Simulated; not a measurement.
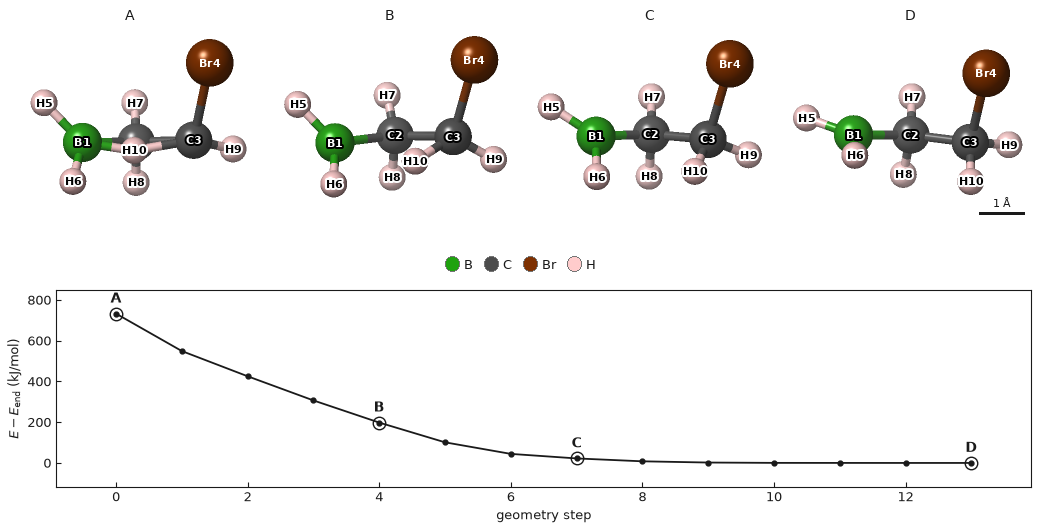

Frames of a relaxation of C2H6BBr, marked on the history of the run. A ball-and-stick model, seen from a free direction.

The run was meant to prepare an end point of a later path (hydrogen shift) calculation, from a guessed geometry; whether the relaxed structure still is that end point isn't judged here.

These are results of an electronic-structure code, RKS r2SCAN/def2-SVP, not measurements. (no spin polarisation; force threshold 0.02 eV/Å; at most 50 steps)

Question: What happens along the run?

Answer: H10 moves most after the best rigid fit: 1.51 Å. By element the largest moves are H 1.51 Å, Br 0.30 Å, B 0.27 Å, C 0.20 Å. Among the contacts that change: B1–H10 1.170 → 2.861 Å, C2–H10 0.938 → 2.183 Å, C3–H10 1.359 → 1.099 Å, C2–H8 1.077 → 1.117 Å. Bonds break, among them: B1–H10 (1.17 → 2.86 Å), C2–H10 (0.94 → 2.18 Å). Bond angles that change, for instance: C2–C3–H10 37.9° → 112.3°, H9–C3–H10 143.3° → 109.4°, B1–C2–H8 109.2° → 102.3°. Among other motions, groups turn about B1–C2 by about 40°. Over 13 geometry steps the energy falls by 732.8 kJ/mol. The largest force component goes from 12 to 0.0083 eV/Å. From step 0 to 4: H10 moves most (0.67 Å), energy −534.7 kJ/mol. From step 4 to 7: H10 moves most (0.54 Å), energy −176.0 kJ/mol. From step 7 to 13: H6 moves most (0.59 Å), energy −22.2 kJ/mol.

| step | E − E(0), kJ/mol | largest force component, eV/Å |
| --- | --- | --- |
| 0 | 0.00 | 12.3423 |
| 1 | -183.64 | 4.7526 |
| 2 | -307.42 | 4.0045 |
| 3 | -425.98 | 4.5058 |
| 4 | -534.67 | 3.9927 |
| 5 | -631.57 | 2.5217 |
| 6 | -688.35 | 1.4952 |
| 7 | -710.62 | 0.7489 |
| 8 | -724.78 | 0.5226 |
| 9 | -730.82 | 0.2537 |
| 10 | -732.47 | 0.1742 |
| 11 | -732.66 | 0.0851 |
| 12 | -732.77 | 0.0301 |
| 13 | -732.79 | 0.0083 |

The r2SCAN/def2-SVP relaxation behind this (10 atoms in its input) took 28 s on 2 threads of Intel Xeon 6975P-C (Granite Rapids), with a peak memory of 0.17 GiB. Command: `dft run input.yaml --threads 2 --pin off --max-ram 3072MiB --backend cpu --events-out ev --progress --plain --runs-dir out`. The host was shared with other jobs. The program was a development build.
